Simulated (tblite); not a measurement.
## Geometry relaxation, with input and output: C12H24AgSe6 (charge +1) (part 1 of 2)

C12H24AgSe6, charge +1, computed with GFN2-xTB geometry optimisation, gas phase (tblite 0.8.0).

The run did not end well.

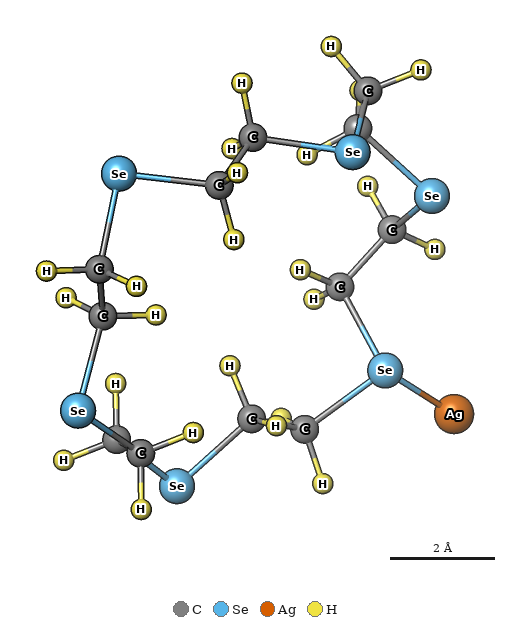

Figure 1. The structure as given in the input (ball-and-stick view, seen at a tilt). Sticks mark near contacts. Bond lengths as drawn: Ag–Se 1.90 Å, C–C 1.52 to 1.53 Å, C–H 1.10 to 1.12 Å and C–Se 1.95 to 1.96 Å.

The input
```
{"job": {"kind": "relax", "xc": "GFN2-xTB", "basis": "xTB"}, "charge": 1, "multiplicity": 1}
C      0.957400     0.701100    -3.114200
C      2.428400     0.437800    -2.852900
Se     3.391500     2.074000    -2.366800
C      3.764300     2.546600    -4.235300
C      4.490700     3.880700    -4.315800
Se     3.324500     5.367300    -3.802000
C      2.562900     5.551900    -5.590100
C      1.434400     6.569100    -5.564700
Se     0.618100     6.674500    -7.340800
C     -1.161400     7.128200    -6.655100
C     -1.905700     5.863700    -6.248100
Se    -3.717500     6.308200    -5.660000
C     -3.796900     4.876800    -4.327400
C     -3.814300     3.503700    -5.004100
Se    -3.981200     2.086900    -3.670400
C     -2.113700     2.208600    -3.097400
C     -1.756200     1.013700    -2.228700
Se     0.029900     1.208500    -1.464000
Ag    -0.000600     0.001800     0.002500
H      0.844400     1.508400    -3.865200
H      0.488300    -0.220100    -3.511600
H      2.530800    -0.289600    -2.012300
H      2.899000    -0.014100    -3.740400
H      2.817000     2.574100    -4.811100
H      4.413600     1.754900    -4.663100
H      5.370400     3.868700    -3.646100
H      4.855400     4.041500    -5.357600
H      3.353800     5.883900    -6.289800
H      2.167900     4.569300    -5.923900
H      0.683200     6.259700    -4.804700
H      1.828800     7.567700    -5.291400
H     -1.722500     7.643400    -7.465100
H     -1.069700     7.822100    -5.795100
H     -1.350700     5.354500    -5.425900
H     -1.972200     5.175300    -7.115500
H     -2.922800     4.969600    -3.654400
H     -4.720300     5.009000    -3.738400
H     -2.897200     3.344100    -5.604000
H     -4.691200     3.439400    -5.681200
H     -1.974800     3.146100    -2.521800
H     -1.454200     2.226200    -3.993100
H     -2.472600     0.939100    -1.384800
H     -1.813700     0.074200    -2.823100
```

The first line tells a small driver script what to run in tblite; the rest is the geometry in Å.

Run on 4 CPU threads, shared host.

Command:
```bash
OMP_NUM_THREADS=4 python <driver script> task.json out
```

Log
```
step      E/eV     max force
  0   -1641.07322   15.482
  1   -1643.66544    1.656
  2   -1643.78861    1.272
  3   -1643.89449    0.686
  4   -1643.92629    0.456
  5   -1643.96332    0.448
  6   -1643.98413    0.503
  7   -1644.00362    0.431
  8   -1644.02109    0.303
  9   -1644.03576    0.351
 10   -1644.04713    0.242
 11   -1644.05650    0.232
 12   -1644.06512    0.211
 13   -1644.07369    0.264
 14   -1644.08293    0.264
 15   -1644.09415    0.267
 16   -1644.10668    0.242
 17   -1644.11718    0.191
 18   -1644.12402    0.164
 19   -1644.12865    0.187
 20   -1644.13332    0.213
 21   -1644.13938    0.213
 22   -1644.14641    0.237
 23   -1644.15318    0.197
 24   -1644.15841    0.148
 25   -1644.16203    0.103
 26   -1644.16470    0.121
 27   -1644.16704    0.141
 28   -1644.16927    0.111
 29   -1644.17103    0.068
 30   -1644.17172    0.056
 31   -1644.17296    0.055
 32   -1644.17351    0.069
 33   -1644.17499    0.080
 34   -1644.17598    0.080
 35   -1644.17720    0.076
 36   -1644.17855    0.064
 37   -1644.18019    0.085
 38   -1644.18164    0.082
 39   -1644.18278    0.075
 40   -1644.18377    0.074
 41   -1644.18488    0.077
 42   -1644.18630    0.094
 43   -1644.18805    0.111
 44   -1644.18998    0.088
 45   -1644.19183    0.102
 46   -1644.19346    0.102
 47   -1644.19504    0.089
 48   -1644.19697    0.094
 49   -1644.19948    0.098
 50   -1644.20234    0.126
 51   -1644.20513    0.113
 52   -1644.20796    0.103
 53   -1644.21152    0.132
 54   -1644.21660    0.164
 55   -1644.22302    0.192
 56   -1644.22967    0.187
 57   -1644.23700    0.157
 58   -1644.24715    0.193
 59   -1644.26094    0.245
 60   -1644.27554    0.288
 61   -1644.27439    0.267
 62   -1644.29813    0.199
 63   -1644.30736    0.196
 64   -1644.32313    0.217
 65   -1644.33508    0.279
 66   -1644.34489    0.253
 67   -1644.35342    0.237
 68   -1644.36171    0.250
 69   -1644.37510    0.254
 70   -1644.38244    0.247
 71   -1644.39737    0.231
 72   -1644.40783    0.194
 73   -1644.41963    0.270
 74   -1644.43155    0.324
 75   -1644.44505    0.247
 76   -1644.46641    0.236
 77   -1644.47681    0.249
 78   -1644.49145    0.202
 79   -1644.49858    0.207
 80   -1644.50448    0.182
 81   -1644.51075    0.171
 82   -1644.51887    0.181
 83   -1644.52710    0.156
 84   -1644.53403    0.165
 85   -1644.54137    0.178
 86   -1644.54920    0.217
 87   -1644.55672    0.151
 88   -1644.56252    0.142
 89   -1644.56789    0.129
 90   -1644.57350    0.124
 91   -1644.57923    0.129
 92   -1644.58499    0.144
 93   -1644.59049    0.143
 94   -1644.59530    0.130
 95   -1644.59944    0.119
 96   -1644.60355    0.142
 97   -1644.60832    0.160
 98   -1644.61383    0.152
 99   -1644.61953    0.180
100   -1644.62524    0.159
101   -1644.63164    0.174
102   -1644.63926    0.195
103   -1644.64754    0.191
104   -1644.65551    0.187
105   -1644.66333    0.182
106   -1644.67258    0.200
107   -1644.68494    0.247
108   -1644.70120    0.347
109   -1644.71401    0.260
110   -1644.72996    0.289
111   -1644.74483    0.233
112   -1644.76419    0.214
113   -1644.77361    0.267
114   -1644.78667    0.221
115   -1644.80656    0.220
116   -1644.81898    0.238
117   -1644.84440    0.307
118   -1644.85729    0.355
119   -1644.87522    0.295
120   -1644.89065    0.228
121   -1644.91308    0.237
122   -1644.92980    0.254
123   -1644.94815    0.235
124   -1644.96101    0.251
125   -1644.97609    0.289
126   -1644.99266    0.218
127   -1645.00738    0.218
128   -1645.01840    0.213
129   -1645.02778    0.183
130   -1645.03716    0.158
131   -1645.04551    0.183
132   -1645.05332    0.182
133   -1645.06112    0.145
134   -1645.06776    0.133
135   -1645.07272    0.121
136   -1645.07717    0.123
137   -1645.08237    0.141
138   -1645.08824    0.139
139   -1645.09361    0.120
140   -1645.09791    0.113
141   -1645.10211    0.135
142   -1645.10771    0.139
143   -1645.11558    0.160
144   -1645.12338    0.125
145   -1645.12963    0.158
146   -1645.13461    0.146
147   -1645.13934    0.127
148   -1645.14435    0.130
149   -1645.15016    0.128
150   -1645.15538    0.115
151   -1645.15978    0.136
152   -1645.16387    0.132
153   -1645.16807    0.137
154   -1645.17216    0.106
155   -1645.17578    0.094
156   -1645.17879    0.118
157   -1645.18180    0.094
158   -1645.18518    0.124
159   -1645.18881    0.136
160   -1645.19222    0.108
161   -1645.19509    0.081
162   -1645.19759    0.093
163   -1645.20001    0.086
164   -1645.20251    0.106
165   -1645.20498    0.093
166   -1645.20736    0.081
167   -1645.20971    0.095
168   -1645.21187    0.100
169   -1645.21373    0.095
170   -1645.21545    0.084
171   -1645.21727    0.087
172   -1645.21934    0.100
173   -1645.22150    0.083
174   -1645.22356    0.084
175   -1645.22542    0.089
176   -1645.22729    0.097
177   -1645.22920    0.104
178   -1645.23122    0.081
179   -1645.23317    0.076
180   -1645.23516    0.081
181   -1645.23729    0.104
182   -1645.23988    0.124
183   -1645.24287    0.103
184   -1645.24622    0.092
185   -1645.24974    0.099
186   -1645.25356    0.140
187   -1645.25769    0.161
188   -1645.26267    0.128
189   -1645.26805    0.167
190   -1645.27356    0.140
191   -1645.27764    0.115
192   -1645.28152    0.113
193   -1645.28493    0.105
194   -1645.28873    0.117
195   -1645.29289    0.113
196   -1645.29796    0.131
197   -1645.30407    0.134
198   -1645.31033    0.152
199   -1645.31588    0.152
200   -1645.32073    0.159
201   -1645.32568    0.125
202   -1645.32984    0.078
203   -1645.33262    0.088
204   -1645.33568    0.080
205   -1645.33857    0.080
206   -1645.34097    0.083
207   -1645.34315    0.080
208   -1645.34486    0.085
209   -1645.34608    0.058
210   -1645.34762    0.068
211   -1645.34914    0.068
212   -1645.35073    0.074
213   -1645.35248    0.061
214   -1645.35397    0.065
215   -1645.35563    0.065
216   -1645.35794    0.089
217   -1645.36088    0.088
218   -1645.36409    0.108
219   -1645.36741    0.159
220   -1645.37066    0.126
221   -1645.37399    0.106
222   -1645.37691    0.093
223   -1645.37994    0.095
224   -1645.38312    0.109
225   -1645.38612    0.126
226   -1645.38910    0.091
227   -1645.39211    0.100
228   -1645.39472    0.086
229   -1645.39690    0.110
230   -1645.39934    0.098
231   -1645.40296    0.097
232   -1645.40683    0.131
233   -1645.41128    0.141
234   -1645.41675    0.132
235   -1645.42307    0.130
236   -1645.42918    0.142
237   -1645.43333    0.124
238   -1645.43644    0.090
239   -1645.43922    0.113
240   -1645.44258    0.138
241   -1645.44582    0.094
242   -1645.44931    0.090
243   -1645.45092    0.061
244   -1645.45299    0.056
245   -1645.45502    0.059
246   -1645.45664    0.061
247   -1645.45841    0.068
248   -1645.45982    0.084
249   -1645.46118    0.062
250   -1645.46261    0.059
251   -1645.46434    0.071
252   -1645.46621    0.070
253   -1645.46796    0.089
254   -1645.46952    0.078
255   -1645.47117    0.091
256   -1645.47303    0.081
257   -1645.47492    0.102
258   -1645.47694    0.075
259   -1645.47894    0.068
260   -1645.48065    0.066
261   -1645.48235    0.070
262   -1645.48417    0.073
263   -1645.48605    0.075
264   -1645.48800    0.090
265   -1645.49007    0.079
266   -1645.49237    0.076
267   -1645.49460    0.085
268   -1645.49674    0.080
269   -1645.49909    0.081
270   -1645.50127    0.080
271   -1645.50314    0.066
272   -1645.50503    0.065
273   -1645.50690    0.078
274   -1645.50872    0.064
275   -1645.51014    0.063
276   -1645.51145    0.067
277   -1645.51274    0.061
278   -1645.51415    0.062
279   -1645.51558    0.084
280   -1645.51741    0.089
281   -1645.51966    0.087
282   -1645.52221    0.093
283   -1645.52469    0.078
284   -1645.52705    0.090
285   -1645.52938    0.079
286   -1645.53169    0.074
287   -1645.53409    0.104
288   -1645.53692    0.122
289   -1645.54038    0.119
290   -1645.54363    0.094
291   -1645.54720    0.110
292   -1645.55048    0.107
293   -1645.55409    0.109
294   -1645.55844    0.110
295   -1645.56237    0.077
296   -1645.56508    0.072
297   -1645.56661    0.071
298   -1645.56830    0.069
299   -1645.56998    0.056
300   -1645.57153    0.055
301   -1645.57265    0.052
302   -1645.57370    0.052
303   -1645.57460    0.053
304   -1645.57558    0.065
305   -1645.57661    0.054
306   -1645.57766    0.048
307   -1645.57864    0.044
308   -1645.57971    0.047
309   -1645.58097    0.063
310   -1645.58221    0.058
311   -1645.58318    0.047
312   -1645.58397    0.049
313   -1645.58486    0.048
314   -1645.58596    0.072
315   -1645.58712    0.075
316   -1645.58822    0.059
317   -1645.58925    0.056
318   -1645.59042    0.056
319   -1645.59167    0.073
320   -1645.59289    0.070
321   -1645.59389    0.045
322   -1645.59479    0.044
323   -1645.59565    0.043
324   -1645.59645    0.040
325   -1645.59714    0.039
326   -1645.59776    0.038
327   -1645.59840    0.046
328   -1645.59905    0.051
329   -1645.59966    0.041
330   -1645.60021    0.036
331   -1645.60073    0.039
332   -1645.60128    0.039
333   -1645.60184    0.040
334   -1645.60245    0.044
335   -1645.60309    0.038
336   -1645.60371    0.042
337   -1645.60427    0.039
338   -1645.60473    0.039
339   -1645.60511    0.038
340   -1645.60546    0.038
341   -1645.60580    0.033
342   -1645.60615    0.040
343   -1645.60650    0.040
344   -1645.60686    0.036
345   -1645.60725    0.039
346   -1645.60766    0.032
347   -1645.60808    0.042
348   -1645.60854    0.040
349   -1645.60908    0.059
350   -1645.60974    0.061
351   -1645.61054    0.051
352   -1645.61142    0.061
353   -1645.61230    0.047
354   -1645.61321    0.073
355   -1645.61415    0.065
356   -1645.61523    0.053
357   -1645.61614    0.057
358   -1645.61698    0.052
359   -1645.61766    0.047
360   -1645.61839    0.042
361   -1645.61904    0.038
362   -1645.61961    0.037
363   -1645.62003    0.049
364   -1645.62043    0.035
365   -1645.62085    0.034
366   -1645.62125    0.032
367   -1645.62158    0.035
368   -1645.62188    0.030
369   -1645.62217    0.027
370   -1645.62248    0.027
371   -1645.62280    0.039
372   -1645.62317    0.036
373   -1645.62356    0.032
374   -1645.62397    0.035
375   -1645.62435    0.031
376   -1645.62471    0.044
377   -1645.62500    0.037
378   -1645.62528    0.023
379   -1645.62556    0.029
380   -1645.62589    0.035
381   -1645.62628    0.035
382   -1645.62675    0.034
383   -1645.62723    0.034
384   -1645.62767    0.035
385   -1645.62803    0.031
386   -1645.62830    0.036
387   -1645.62856    0.022
388   -1645.62881    0.024
389   -1645.62904    0.027
390   -1645.62930    0.028
391   -1645.62955    0.023
392   -1645.62982    0.033
393   -1645.63014    0.040
394   -1645.63057    0.036
395   -1645.63116    0.040
396   -1645.63196    0.051
397   -1645.63281    0.066
398   -1645.63378    0.058
399   -1645.63449    0.098
400   -1645.63618    0.062
401   -1645.63821    0.062
402   -1645.64093    0.091
403   -1645.64345    0.099
404   -1645.64562    0.151
405   -1645.64900    0.120
406   -1645.65285    0.096
407   -1645.65653    0.100
408   -1645.66013    0.115
409   -1645.66315    0.095
410   -1645.66577    0.108
411   -1645.66808    0.081
412   -1645.67177    0.119
413   -1645.66746    0.248
414   -1645.67598    0.076
415   -1645.67736    0.095
416   -1645.68042    0.073
417   -1645.68326    0.086
418   -1645.68518    0.075
419   -1645.68840    0.104
420   -1645.68996    0.114
421   -1645.69269    0.085
422   -1645.69536    0.113
423   -1645.69728    0.097
424   -1645.69901    0.120
425   -1645.70078    0.079
426   -1645.70241    0.078
427   -1645.70376    0.077
428   -1645.70580    0.088
429   -1645.70784    0.070
430   -1645.70999    0.064
431   -1645.71104    0.076
432   -1645.71268    0.071
433   -1645.71471    0.078
434   -1645.71610    0.073
435   -1645.71766    0.065
436   -1645.71908    0.080
437   -1645.72003    0.059
438   -1645.72125    0.087
439   -1645.72247    0.055
440   -1645.72356    0.064
441   -1645.72448    0.056
442   -1645.72551    0.048
443   -1645.72644    0.053
444   -1645.72706    0.047
445   -1645.72774    0.058
446   -1645.72848    0.061
447   -1645.72912    0.060
448   -1645.72987    0.063
449   -1645.73078    0.052
450   -1645.73185    0.065
451   -1645.73297    0.057
452   -1645.73396    0.047
453   -1645.73484    0.043
454   -1645.73569    0.047
455   -1645.73657    0.050
456   -1645.73750    0.058
457   -1645.73846    0.065
458   -1645.73926    0.055
459   -1645.73989    0.043
460   -1645.74041    0.043
461   -1645.74102    0.047
462   -1645.74173    0.054
463   -1645.74257    0.051
464   -1645.74322    0.042
465   -1645.74386    0.045
466   -1645.74439    0.041
467   -1645.74493    0.040
468   -1645.74544    0.035
469   -1645.74592    0.052
470   -1645.74632    0.058
471   -1645.74678    0.044
472   -1645.74726    0.040
473   -1645.74760    0.039
474   -1645.74797    0.028
475   -1645.74826    0.027
476   -1645.74850    0.029
477   -1645.74877    0.032
478   -1645.74907    0.032
479   -1645.74944    0.038
480   -1645.74982    0.035
481   -1645.75023    0.034
482   -1645.75061    0.030
483   -1645.75097    0.035
484   -1645.75132    0.033
485   -1645.75174    0.034
486   -1645.75227    0.036
487   -1645.75289    0.038
488   -1645.75348    0.048
489   -1645.75397    0.039
490   -1645.75440    0.030
491   -1645.75479    0.025
492   -1645.75514    0.033
493   -1645.75545    0.035
494   -1645.75575    0.050
495   -1645.75610    0.043
496   -1645.75651    0.043
497   -1645.75687    0.046
498   -1645.75725    0.044
499   -1645.75767    0.040
500   -1645.75819    0.042
501   -1645.75868    0.052
502   -1645.75918    0.050
503   -1645.75975    0.045
504   -1645.76057    0.063
505   -1645.76121    0.056
506   -1645.76211    0.063
507   -1645.76324    0.063
508   -1645.76412    0.067
509   -1645.76411    0.098
510   -1645.76553    0.052
511   -1645.76621    0.065
512   -1645.76715    0.078
513   -1645.76835    0.067
514   -1645.76923    0.065
515   -1645.76996    0.070
516   -1645.77070    0.043
517   -1645.77124    0.040
518   -1645.77185    0.033
519   -1645.77254    0.038
520   -1645.77328    0.041
521   -1645.77401    0.039
522   -1645.77452    0.063
523   -1645.77522    0.056
524   -1645.77597    0.056
525   -1645.77764    0.054
526   -1645.77848    0.048
527   -1645.77996    0.068
528   -1645.78082    0.084
529   -1645.78192    0.051
```

The GFN2-xTB geometry optimisation behind this (43 atoms in its input) lasted 23 s of wall time on 4 threads of Arm Neoverse V1, with a peak memory of 0.19 GiB. The machine was shared with other jobs.
